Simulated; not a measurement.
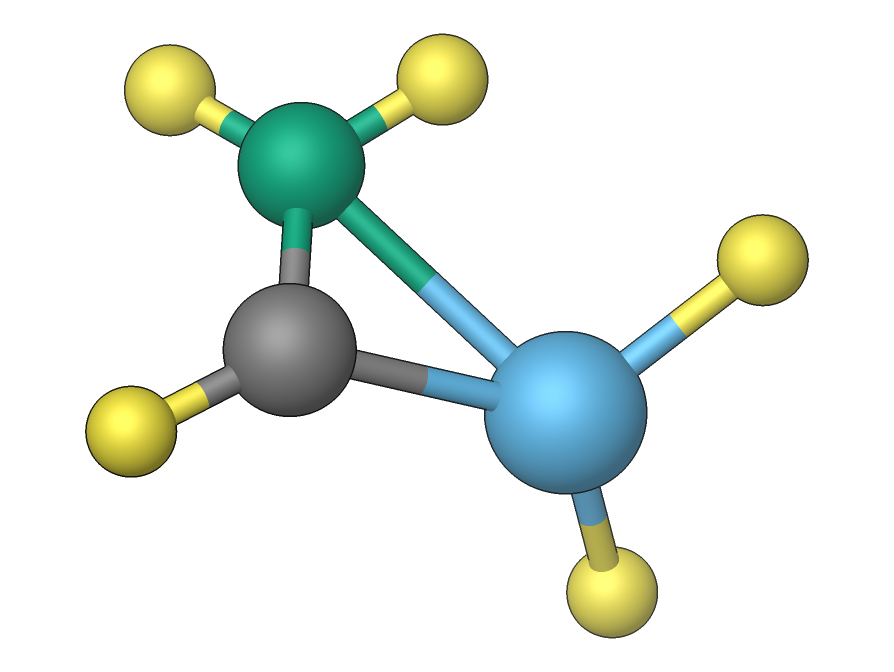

Every bond is drawn as one stick, whatever its order. Colours: boron grey, aluminium blue, carbon teal, hydrogen yellow.

The species has charge −1 and is a spin singlet. The geometry was computed by an optimisation with PBE0-D4/def2-TZVPD. No frequency run is at hand to confirm it as a minimum.

### Count the atoms of each element.

CH5AlB(-), 8 atoms: 1 carbon, 5 hydrogen, 1 aluminium and 1 boron.

### How many atoms are distinct by symmetry?

8: 1 B, 1 Al, 1 C, 1 H, 1 H, 1 H, 1 H, 1 H.

Cost: the PBE0-D4/def2-TZVPD run behind this (8 atoms in its input) took 30 s on 2 threads of Arm Neoverse V1. The host was shared, and the program was a development build.
